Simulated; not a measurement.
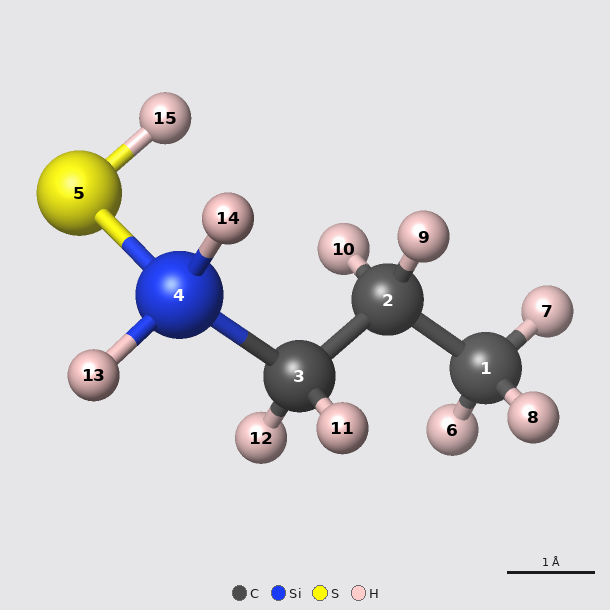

The view is orthographic, and the bar gives the scale. The computed structure is the end point of a PBE0-D4/def2-TZVP optimisation. No frequency run is at hand to confirm it as a minimum.

Reconstruct the coordinates (Å) as seen: x to the right, y up, z towards the viewer, origin at the mean of the atomic positions.

```xyz
15
C3H10SSi
C    1.90  -0.59  -1.00
C    0.76   0.20  -0.37
C   -0.25  -0.68   0.35
Si  -1.64   0.25   1.18
S   -2.80   1.43  -0.19
H    1.51  -1.30  -1.73
H    2.61   0.06  -1.51
H    2.45  -1.16  -0.24
H    1.18   0.93   0.34
H    0.26   0.79  -1.14
H    0.24  -1.29   1.12
H   -0.70  -1.40  -0.36
H   -2.63  -0.67   1.78
H   -1.08   1.14   2.24
H   -1.80   2.29  -0.46
```

The PBE0-D4/def2-TZVP relaxation behind this (15 atoms in its input) took 12 s of wall time on one NVIDIA H100 GPU, with 2 threads of AMD EPYC 7R13. The host and GPU were shared, so the time is rough. The program was a development build.
